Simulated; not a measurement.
# Simulated STM of Co monolayer on Au(100), started antiferromagnetic, part 4 of 4

Aim: Tersoff-Hamann images and vacuum spectra of Co monolayer on Au(100), started antiferromagnetic.

Plane-wave DFT, PBE, built-in PAW (the session's first sound run).

So far, work function, upper face (eV): step 2 (relaxation, PBE) 4.30; step 3 (images and spectra, PBE) 4.58; step 4 (another functional: hamiltonian.xc = "r2scan") 4.28; step 5 (another functional: hamiltonian.xc = "rpbe") 4.41.

In doubt: warnings of the run leave room for a lower electronic state (step 6), so energies may not be the lowest and differences between runs may mislead.

## 6. Varying the input

This step: plane-wave DFT, PBE, built-in PAW; Tersoff-Hamann images.

A run with a changed input: it repeats the earlier run that gave the images with kpoints.mp_grid.grid from [14, 14, 1] to [4, 4, 1]; its output block differs too.

Contents of input.yaml:

```yaml
crystal:
  lattice:
    - [4.08, 0.0, 0.0]
    - [0.0, 4.08, 0.0]
    - [0.0, 0.0, 25.07]
  atoms:
    - { symbol: Au, position: [0.0, 0.0, 0.3390506582] }
    - { symbol: Au, position: [0.5, 0.5, 0.3390506582] }
    - { symbol: Au, position: [0.0, 0.5, 0.4204228161] }
    - { symbol: Au, position: [0.5, 0.0, 0.4204228161] }
    - { symbol: Au, position: [0.0, 0.0, 0.5060235265] }
    - { symbol: Au, position: [0.5, 0.5, 0.5060235323] }
    - { symbol: Au, position: [0.0, 0.5, 0.5933004965] }
    - { symbol: Au, position: [0.5, 0.0, 0.5933004965] }
    - { symbol: Co, position: [0.0, 0.0, 0.6613039855], spin: 3.0 }
    - { symbol: Co, position: [0.5, 0.5, 0.6613039325], spin: -3.0 }
magnetization:
  spin_polarized: true
kpoints:
  mp_grid: { grid: [4, 4, 1] }
hamiltonian:
  xc: pbe
scf:
  occupations: { method: fermi_dirac, width: 0.05 }
  convergence: { dr2_threshold: 1.0e-09 }
  n_extra_bands: 22
efield:
  axis: 3
  dipole_correction: true
  ramp_position: 0.97
  ramp_width: 0.06
output:
  band_densities: [{ e_range: [-0.7, 0] }, { e_range: [0, 0.7] }]
  write_potential: true
  write_density: true
  volumetric_format: npy
```

On the command line:

```bash
dft run input.yaml --threads 8 --pin off --max-ram 12288MiB --backend cpu --events-out ev --progress --plain --runs-dir out
```

Numbers of over 12 decimals in the logs are rounded to 6 here.

Output:

```text
[...]
Crystal: 10 atoms, lattice volume = 417.325 Å³
Basis set: ecut = 420 eV, 8155 PW (Γ)
Bands: 115, of which v1, the nominal top of the filled ones, is band 93 counted from 1 (92 counted from 0)
Symmetry: 8 space group operations
k-points: 6 of 16
[...]
Starting moments: Σ|m| = 6 μB on 2 of 10 sites
[...]
SCF iter   1: F=—  HF=-115442.774757 eV  |F-HF|=—  |Δ(HF+E_count)|=         —  Δρ=4.47e-2 (↑4.46e-2 ↓4.47e-2)  dr2=3.92e1  dr2_m=4.20e0  M=-0.000 μB ∫|m|=3.978 μB  β_m=0.30  ethr=3.10e-3  p=-0.000 e·Å  D=-7.86e-7 V/Å  ΔV_dip=0.00 eV  dr2_dipole=6.99e0  V_vac-E_F(+/−)=4.73/4.73 eV  ⟨swp⟩=7.2  Hψ=5591  notcnv=0  defer=57
[...]
SCF iter  18: F=-115442.000309 eV  HF=-115442.000309 eV  |F-HF|=4.80e-10  |Δ(HF+E_count)|=  1.60e-10  Δρ=1.42e-7 (↑8.73e-8 ↓1.42e-7)  dr2=2.68e-10  dr2_m=3.26e-11  M=-0.000 μB ∫|m|=4.502 μB  ethr=1.00e-12  p=0.048 e·Å  D=2.09e-2 V/Å  ΔV_dip=-0.52 eV  dr2_dipole=7.16e-11  V_vac-E_F(+/−)=4.60/5.12 eV  ⟨swp⟩=14.0  Hψ=5737  notcnv=0
SCF 1 converged in 18 iterations: F = -115442.000309 eV  dr2 = 2.68e-10
[...]
Symmetry: 2 space group operations
k-points: 9 of 16 (time reversal used)
[...]
SCF iter  11: F=-115442.216077 eV  HF=-115442.216077 eV  |F-HF|=2.76e-10  |Δ(HF+E_count)|=  2.91e-11  Δρ=5.78e-8 (↑3.77e-8 ↓5.78e-8)  dr2=1.31e-10  dr2_m=2.09e-12  M=0.000 μB ∫|m|=4.306 μB  ethr=1.00e-12  p=0.080 e·Å  D=3.45e-2 V/Å  ΔV_dip=-0.87 eV  dr2_dipole=6.98e-12  V_vac-E_F(+/−)=4.38/5.25 eV  ⟨swp⟩=1.0  Hψ=4212  notcnv=0
SCF 2 converged in 11 iterations: F = -115442.216077 eV  dr2 = 1.31e-10
[...]
SCF iter   1: F=—  HF=-115442.216077 eV  |F-HF|=—  |Δ(HF+E_count)|=         —  Δρ=5.78e-8 (↑3.78e-8 ↓5.78e-8)  dr2=1.33e-10  dr2_m=2.14e-12  M=0.000 μB ∫|m|=4.306 μB  β_m=1.20  ethr=1.00e-12  p=0.080 e·Å  D=3.45e-2 V/Å  ΔV_dip=-0.87 eV  dr2_dipole=7.07e-12  V_vac-E_F(+/−)=4.38/5.25 eV  ⟨swp⟩=2.1  Hψ=7709  notcnv=0
[...]
spin=Collinear: Resta preconditioning applied to the charge; magnetization (m = ρ↑ − ρ↓) channel mixes plain (no charge-response kernel on spin).
SCF iter   2: F=-115442.216077 eV  HF=-115442.216077 eV  |F-HF|=1.05e-9  |Δ(HF+E_count)|=  7.28e-11  Δρ=1.79e-7 (↑1.20e-7 ↓1.79e-7)  dr2=7.34e-10  dr2_m=3.14e-11  M=0.000 μB ∫|m|=4.306 μB  ethr=1.00e-12  p=0.080 e·Å  D=3.45e-2 V/Å  ΔV_dip=-0.87 eV  dr2_dipole=2.86e-10  V_vac-E_F(+/−)=4.38/5.25 eV  ⟨swp⟩=8.3  Hψ=5840  notcnv=0
SCF 3 converged in 2 iterations: F = -115442.216077 eV  dr2 = 7.34e-10
Symmetry: 1 space group operations
k-points: 10 of 16 (time reversal used)
[...]
SCF iter  11: F=-115442.220342 eV  HF=-115442.220342 eV  |F-HF|=2.91e-10  |Δ(HF+E_count)|=  7.28e-11  Δρ=1.53e-8 (↑1.53e-8 ↓9.25e-9)  dr2=1.11e-11  dr2_m=1.78e-13  M=0.000 μB ∫|m|=4.287 μB  ethr=1.00e-12  p=0.081 e·Å  D=3.49e-2 V/Å  ΔV_dip=-0.88 eV  dr2_dipole=4.89e-12  V_vac-E_F(+/−)=4.37/5.24 eV  ⟨swp⟩=1.0  Hψ=4680  notcnv=0
SCF 4 converged in 11 iterations: F = -115442.220342 eV  dr2 = 1.11e-11
[...]
SCF iter   2: F=-115442.220342 eV  HF=-115442.220342 eV  |F-HF|=2.33e-10  |Δ(HF+E_count)|=    0.00e0  Δρ=5.66e-8 (↑5.66e-8 ↓1.56e-8)  dr2=7.57e-11  dr2_m=2.35e-12  M=0.000 μB ∫|m|=4.287 μB  ethr=1.00e-12  p=0.081 e·Å  D=3.49e-2 V/Å  ΔV_dip=-0.88 eV  dr2_dipole=3.25e-11  V_vac-E_F(+/−)=4.37/5.24 eV  ⟨swp⟩=6.3  Hψ=5070  notcnv=0
SCF 5 converged in 2 iterations: F = -115442.220342 eV  dr2 = 7.57e-11
[...]
SCF iter   4: F=—  HF=-115442.220335 eV  |F-HF|=—  |Δ(HF+E_count)|=   5.88e-3  Δρ=1.69e-4 (↑1.68e-4 ↓1.69e-4)  dr2=7.63e-4  dr2_m=4.68e-6  M=-0.000 μB ∫|m|=4.280 μB  ethr=5.38e-7  p=0.081 e·Å  D=3.50e-2 V/Å  ΔV_dip=-0.88 eV  dr2_dipole=1.83e-4  V_vac-E_F(+/−)=4.37/5.24 eV  ⟨swp⟩=1.0  Hψ=6110  notcnv=0
an SCF along what the orbitals of the run's state read of its open shells (or to have them read: on a GPU, or by another smearing), with 7 of the crystal's symmetry operations given up (10 k-points in place of 6), reached no lower state that the run goes on to. This is no proof of a minimum
[...]
SCF converged after 2 iterations
Stability not told: the lowest value that the SCF's own minimisation read on its close, 7.3e-2 (residual 4.9e-3), is positive but too near zero to vouch for directions that it does not look along: no lower mode is shown, and none is ruled out
Magnetization: 0.0000 μB (93.0000 up, 93.0000 down)
Absolute magnetization: 4.2894 μB (∫|ρ↑−ρ↓|, with the PAW one-centre terms)
[...]
Per-site moments (μB) at R_I (Å): [(0.00740127, 1.190061), (-0.00740126, 1.190061), (8.966576247190418e-9, 1.190061), (8.084193781625028e-9, 1.190061), (0.00601043, 1.190061), (-0.00601037, 1.190061), (-3.4301698623837597e-8, 1.096668), (-3.4637764588726054e-8, 1.096668), (1.934314, 1.096669), (-1.934313, 1.096668)]
Free energy (F): -115442.220342 eV
[...]
Internal energy: -115442.183033 eV  (E = F + TS)
E sigma→0 (E₀):  -115442.201688 eV
Entropy (-TS):   -0.037309 eV (-3.731 meV/atom)
Fermi energy:    4.729574 eV
Dipole field:    D = 0.034941 V/Å  (p = 0.080584 e·Å, saw-weighted, corrected)
Work function:   Φ+ = 4.3652 eV   Φ− = 5.2412 eV
[...]
--- Band table (eV; the first three rows and the last of 20) ---
  k-point 0 ↑: bands = [... 89 lower, 4.4217, 4.4217, 4.6110, 4.9544, 5.1767, 5.3920, 6.3245, 6.7968, ... 18 higher]
  k-point 1 ↑: bands = [... 89 lower, 4.0102, 4.3495, 4.4374, 4.5123, 4.8392, 5.3913, 5.5862, 6.0213, ... 18 higher]
  k-point 2 ↑: bands = [... 89 lower, 3.8985, 4.0176, 4.2925, 4.3058, 4.5483, 5.2486, 5.3420, 6.0191, ... 18 higher]
  k-point 9 ↓: bands = [... 89 lower, 4.4743, 4.4743, 4.7666, 4.8003, 4.8736, 4.8736, 4.9688, 5.0448, ... 18 higher]
--- Band densities, each state counted as filled ---
  window                                       electrons  max residual (eV)  cut levels
  e_range: [-0.7, 0]                 3.562500 + 3.562500             2.2e-6           0
  e_range: [0, 0.7]                  2.125000 + 2.125000             3.9e-6           0
```

It took 5.8 min on 8 threads of Arm Neoverse V2, shared host; peak memory 3 GiB; 44 min of CPU time.

| quantity | this run | earlier run | difference |
| --- | --- | --- | --- |
| work function, upper face (eV) | 4.365 | 4.584 | -0.22 |
| work function, lower face (eV) | 5.241 | 5.076 | 0.17 |
| dipole along the normal (e·Å) | 0.08058 | 0.04522 | 0.035 |
| decay constant at -0.7 V (Å⁻¹) | 1.212 | 1.176 | 0.035 |
| corrugation at -0.7 V, setpoint from 3.5 Å (Å) | 0.02072 | 0.08977 | -0.069 |
| corrugation at -0.7 V, setpoint from 3.5 Å, polarised tip (Å) | 0.1844 | 0.1211 | 0.063 |
| decay constant at +0.7 V (Å⁻¹) | 0.9922 | 1.051 | -0.058 |
| corrugation at +0.7 V, setpoint from 3.5 Å (Å) | 0.07694 | 0.006730 | 0.070 |

What moves beyond 0.01 in its unit (for the dipole 0.5 % and 5e-5 e·Å, for corrugations under 0.1 Å a tenth of their size): dipole along the normal (+0.0354 e·Å), corrugation at +0.7 V, setpoint from 3.5 Å (+0.0702 Å), work function, upper face (-0.219 eV), work function, lower face (+0.165 eV) and corrugation at -0.7 V, setpoint from 3.5 Å (-0.0691 Å), among others.

The change shows in the results, which are not taken further.

## 7. Varying the input: hamiltonian.xc = "r2scan"

This step: plane-wave DFT, PBE, built-in PAW; Tersoff-Hamann images, but for the change named below.

Another changed input: it repeats the earlier run that gave the images with hamiltonian.xc from pbe to r2scan; its output block differs too.

input.yaml, as its differences from that of step 6:

```diff
@@ -19,5 +19,5 @@
 kpoints:
-  mp_grid: { grid: [4, 4, 1] }
+  mp_grid: { grid: [14, 14, 1] }
 hamiltonian:
-  xc: pbe
+  xc: r2scan
 scf:
```

Output:

```text
[...]
Crystal: 10 atoms, lattice volume = 417.325 Å³
Basis set: ecut = 500 eV, 10707 PW (Γ), exchange–correlation on 120×120×768 points (64 copies of the dense FFT grid, shifted against one another)
Bands: 115, of which v1, the nominal top of the filled ones, is band 93 counted from 1 (92 counted from 0)
Symmetry: 8 space group operations
k-points: 36 of 196
[...]
Starting moments: Σ|m| = 6 μB on 2 of 10 sites
[...]
SCF iter   1: F=—  HF=-115564.582848 eV  |F-HF|=—  |Δ(HF+E_count)|=         —  Δρ=2.36e-2 (↑2.36e-2 ↓2.36e-2)  dr2=1.55e1  dr2_τ=7.50e-2  dr2_m=5.68e-1  M=0.000 μB ∫|m|=5.218 μB  β_m=0.30  ethr=3.10e-3  p=0.000 e·Å  D=2.66e-6 V/Å  ΔV_dip=-0.00 eV  dr2_dipole=2.13e0  V_vac-E_F(+/−)=4.79/4.79 eV  ⟨swp⟩=6.8  Hψ=33772  notcnv=0  defer=365
[...]
SCF iter  24: F=-115566.895913 eV  HF=-115566.895913 eV  |F-HF|=6.26e-10  |Δ(HF+E_count)|=  1.89e-10  Δρ=2.99e-8 (↑2.99e-8 ↓2.97e-8)  dr2=3.65e-10  dr2_τ=3.28e-13  dr2_m=2.72e-13  M=0.000 μB ∫|m|=4.399 μB  ethr=1.00e-12  p=0.072 e·Å  D=3.13e-2 V/Å  ΔV_dip=-0.78 eV  dr2_dipole=1.85e-10  V_vac-E_F(+/−)=4.28/5.07 eV  ⟨swp⟩=5.1  Hψ=21669  notcnv=0
SCF 1 converged in 24 iterations: F = -115566.895913 eV  dr2 = 3.65e-10
[...]
Symmetry: 4 space group operations
k-points: 51 of 196
[...]
SCF iter  10: F=-115566.895913 eV  HF=-115566.895913 eV  |F-HF|=3.06e-10  |Δ(HF+E_count)|=  2.62e-10  Δρ=1.64e-7 (↑1.64e-7 ↓1.61e-7)  dr2=5.16e-10  dr2_τ=2.29e-12  dr2_m=9.37e-12  M=0.000 μB ∫|m|=4.399 μB  ethr=1.00e-12  p=0.072 e·Å  D=3.13e-2 V/Å  ΔV_dip=-0.78 eV  dr2_dipole=1.57e-11  V_vac-E_F(+/−)=4.28/5.07 eV  ⟨swp⟩=1.5  Hψ=25764  notcnv=0
SCF 2 converged in 10 iterations: F = -115566.895913 eV  dr2 = 5.16e-10
[...]
SCF converged after 24 iterations
[...]
Magnetization: 0.0000 μB (93.0000 up, 93.0000 down)
Absolute magnetization: 4.4034 μB (∫|ρ↑−ρ↓|, with the PAW one-centre terms)
[...]
Per-site moments (μB) at R_I (Å): [(0.00234841, 1.190061), (-0.0023484, 1.190061), (4.66464731494924e-9, 1.190061), (4.664647449963785e-9, 1.190061), (-0.00261865, 1.190061), (0.00261867, 1.190061), (-1.3011704045907375e-9, 1.096668), (-1.3011702544806042e-9, 1.096668), (2.032776, 1.096669), (-2.032776, 1.096668)]
Free energy (F): -115566.895913 eV
[...]
Internal energy: -115566.864507 eV  (E = F + TS)
E sigma→0 (E₀):  -115566.880210 eV
Entropy (-TS):   -0.031406 eV (-3.141 meV/atom)
Fermi energy:    4.791323 eV
Dipole field:    D = 0.031254 V/Å  (p = 0.072080 e·Å, saw-weighted, corrected)
Work function:   Φ+ = 4.2829 eV   Φ− = 5.0664 eV
[...]
--- Band table (eV; the first three rows and the last of 72) ---
  k-point 0 ↑: bands = [... 89 lower, 4.2520, 4.2520, 4.6044, 4.9386, 6.0729, 6.1908, 6.8323, 6.8865, ... 18 higher]
  k-point 1 ↑: bands = [... 89 lower, 4.1841, 4.2672, 4.5675, 5.0633, 5.9541, 6.2941, 6.5267, 6.8754, ... 18 higher]
  k-point 2 ↑: bands = [... 89 lower, 4.0212, 4.2956, 4.4795, 5.2790, 5.4383, 6.0403, 6.4772, 7.0462, ... 18 higher]
  k-point 35 ↓: bands = [... 89 lower, 4.4619, 4.4619, 4.7448, 4.7554, 4.7735, 4.7735, 4.9266, 5.0804, ... 18 higher]
--- Band densities, each state counted as filled ---
  window                                       electrons  max residual (eV)  cut levels
  e_range: [-0.7, 0]                 2.790816 + 2.790816             2.4e-6           0
  e_range: [0, 0.7]                  1.142857 + 1.142857             4.1e-4           0
```

Run time: 7.3 min. Hardware: 8 threads; peak memory 6.1 GiB.

This step gave:

| Item | Value |
| --- | --- |
| energy at zero smearing | -115566.8802 eV |
| work function, upper face | 4.283 eV |
| work function, lower face | 5.066 eV |
| dipole along the normal | 0.07208 e·Å |
| decay constant at -0.7 V | 1.244 Å⁻¹ |
| decay constant at +0.7 V | 1.031 Å⁻¹ |
| step between the vacuum levels | -0.7835 eV |

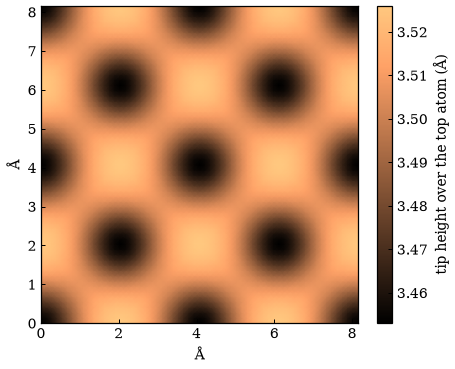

Tip height over the top atom over a1 and a2. Constant current at the density 3.764e-05 e/Å^3, sample bias -0.7 V. The cell is repeated, with its origin at the lower left corner.

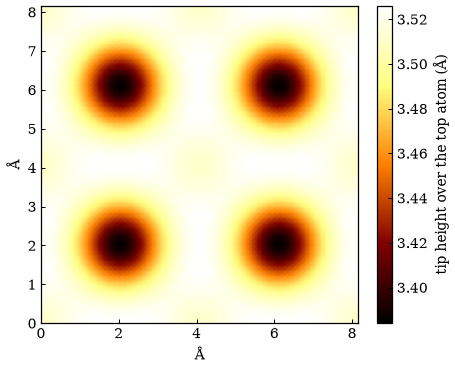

Tip height over the top atom over a1 and a2. Constant current at the density 3.764e-05 e/Å^3, sample bias -0.7 V, tip polarisation 0.4 along the up spin. The cell is repeated, with its origin at the lower left corner.

The tip height over the top atom is 3.50 Å all over the map of a1 and a2.

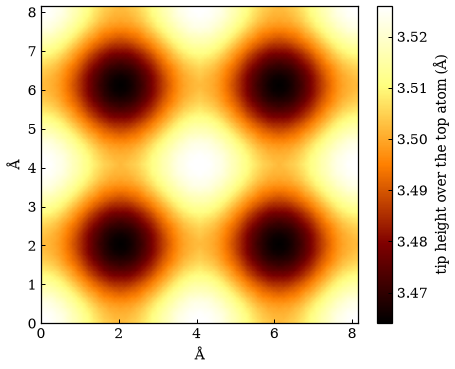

Tip height over the top atom over a1 and a2. Constant current at the density 1.003e-04 e/Å^3, sample bias +0.7 V, tip polarisation 0.4 along the up spin. The cell is repeated, with its origin at the lower left corner.

```csv
quantity,this run,earlier run,difference
"work function, upper face (eV)",4.283,4.584,-0.30
"work function, lower face (eV)",5.066,5.076,-0.0095
dipole along the normal (e·Å),0.07208,0.04522,0.027
decay constant at -0.7 V (Å⁻¹),1.244,1.176,0.068
"corrugation at -0.7 V, setpoint from 3.5 Å (Å)",0.07268,0.08977,-0.017
"corrugation at -0.7 V, setpoint from 3.5 Å, polarised tip (Å)",0.1425,0.1211,0.021
decay constant at +0.7 V (Å⁻¹),1.031,1.051,-0.020
"corrugation at +0.7 V, setpoint from 3.5 Å (Å)",0.005352,0.006730,-0.0014
```

What moves beyond 0.01 in its unit (for the dipole 0.5 % and 5e-5 e·Å, for corrugations under 0.1 Å a tenth of their size): dipole along the normal (+0.0269 e·Å), work function, upper face (-0.301 eV), decay constant at -0.7 V (+0.0676 Å⁻¹), corrugation at -0.7 V, setpoint from 3.5 Å, polarised tip (+0.0214 Å) and decay constant at +0.7 V (-0.0197 Å⁻¹), among others.

## 8. Outcome

```
work function                                                         : 4.58 eV
filled states, sample bias -0.2 V, setpoint the mean density at 3.5 Å : corrugation 0.033 Å, highest over Co
filled states, sample bias -0.7 V, setpoint the mean density at 3.5 Å : corrugation 0.090 Å, highest over Co
filled states, sample bias -1.5 V, setpoint the mean density at 3.5 Å : corrugation 0.087 Å, highest over Co
empty states, sample bias +0.2 V, setpoint the mean density at 3.5 Å  : corrugation 0.024 Å, highest over Au
empty states, sample bias +0.7 V, setpoint the mean density at 3.5 Å  : corrugation 0.0067 Å, too flat to name a site
empty states, sample bias +1.5 V, setpoint the mean density at 3.5 Å  : corrugation 0.032 Å, highest over Co
```

In words: The bright spots lie over Co in the filled states and over Au or, by bias and height, over Co in the empty states, with corrugations from 0.0067 to 0.090 Å. Between 3 and 5 Å the density falls as exp(−2κz) with κ from 1.02 to 1.19 Å⁻¹, so the current drops by a factor of 7.8 to 11 per ångström. A spin-polarised tip changes the corrugation; over all biases run the largest change is from 0.033 to 0.12 Å. Atoms of opposite moment, alike to a plain tip, then look different. The Tersoff-Hamann model takes an s-wave tip and leaves out forces between tip and sample. The in-plane cell was held at the value typed in, not relaxed. The program found another magnetic order that lies lower in at least one run, so the order shown is not the ground state. Spin-orbit coupling is left out, which matters for the bands of elements this heavy. The program flags that a lower electronic or magnetic state may exist in some of these runs, so differences between them are in doubt.

[Logs are printed without paths, hosts, clocks, repeated set-up lines and the standing remarks that a program may print on its own settings, such as how far it seeks lower states.]

[Hosts, paths, dates, database ids (printed as entryN), source tags and the programs' standing remarks are cut or masked in the printed files.]
